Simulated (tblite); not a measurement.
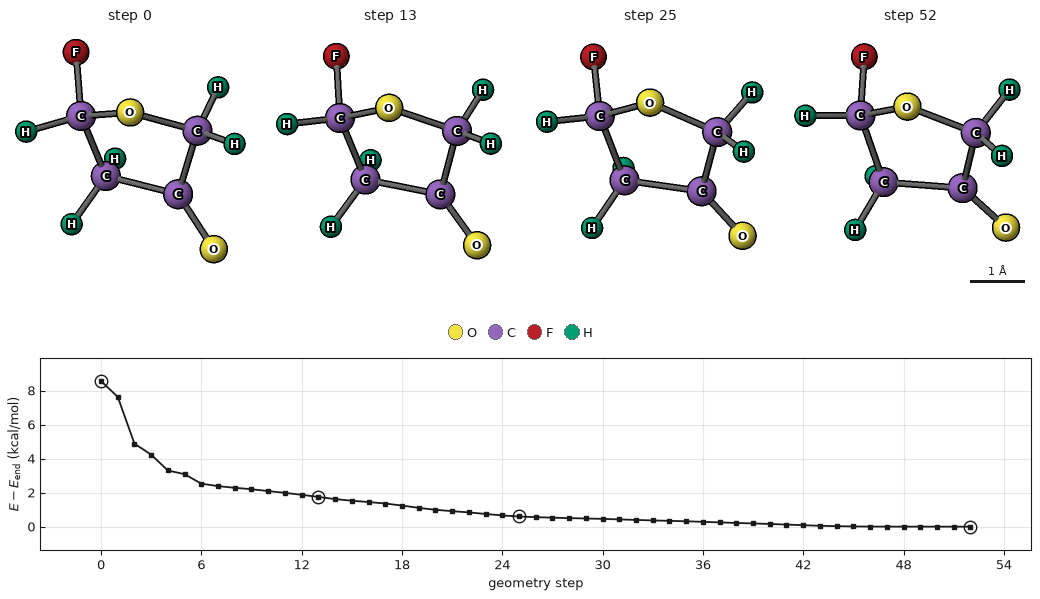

Frames of a relaxation of C₄H₅FO₂, marked on the history of the run. The picture is a ball-and-stick view, seen at a tilt.

Computed with tblite 0.8.0, GFN2-xTB geometry optimisation, gas phase. 

> Describe the path.

The largest move after the best rigid fit is that of an O atom, 0.67 Å. By element the largest moves are O 0.67 Å, H 0.49 Å, F 0.27 Å, C 0.21 Å. Near-neighbour distances that change, for instance: C–O 1.231 → 1.195 Å, C–H 1.117 → 1.098 Å, C–O 1.401 → 1.418 Å, C–C 1.502 → 1.518 Å. Among the angles between lasting bonds that change: C–C–H 105.5° → 116.1°, C–C–O 100.9° → 106.5°, C–C–H 106.5° → 111.4°. Among other motions, torsion angles change about C–C by about 30°, C–C by about 25°. Over 52 geometry steps the energy falls by 8.56 kcal/mol. Cost: 0.18 s on 1 thread of Arm Neoverse V2, on a shared host. From step 0 to 13: an H atom moves most (0.19 Å), energy −6.81 kcal/mol. From step 13 to 25: an O atom moves most (0.29 Å), energy −1.15 kcal/mol. From step 25 to 52: an O atom moves most (0.23 Å), energy −0.60 kcal/mol.
